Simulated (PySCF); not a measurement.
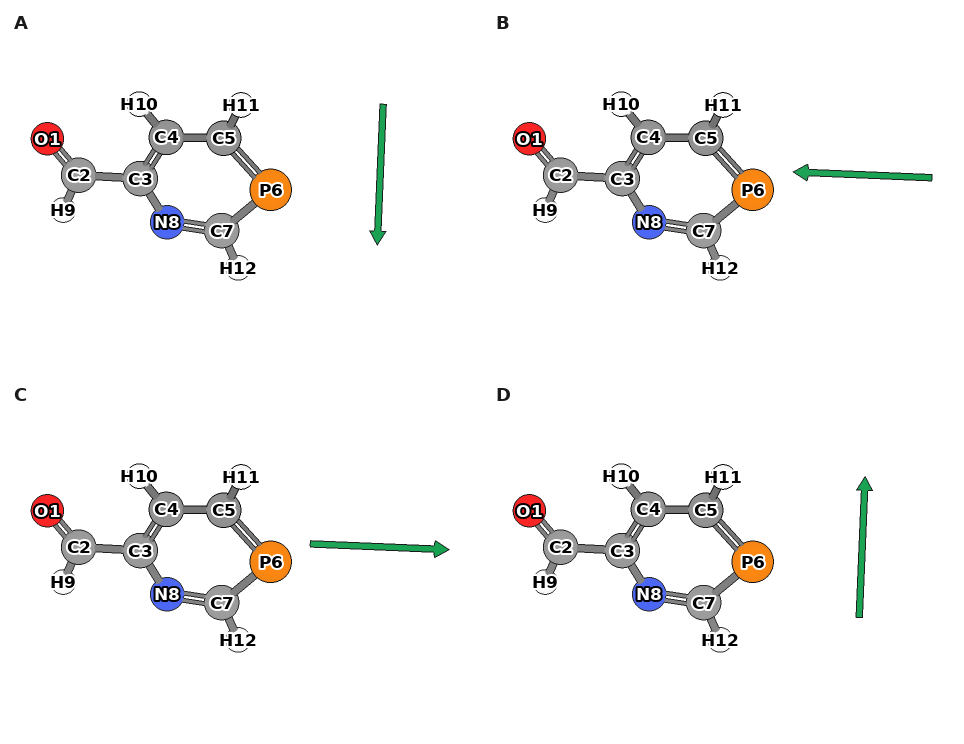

The same molecule four times, each with an arrow. The computed structure is the end point of a GFN2-xTB optimisation. No frequency run is at hand to confirm it as a minimum. Properties computed with B3LYP/pcJ-1, gas phase (PySCF 2.14.0).

Which arrow points along the dipole moment, from the negative to the positive end?

Answer. C. The dipole moment is 2.51 D; it points from the side of O1 to the side of P6 (the outermost atoms at the two ends).

The geometry is semi-empirical. Around P such bond lengths and angles can be off by a tenth of an ångström or more and by several degrees, and values that hang on the shape move with them.

Timing: the B3LYP/pcJ-1 indirect spin-spin coupling run behind this (12 atoms in its input) needed 57 s of wall time on one thread of Arm Neoverse V1, with a peak memory of 1 GiB. The host was shared, so the time is rough.
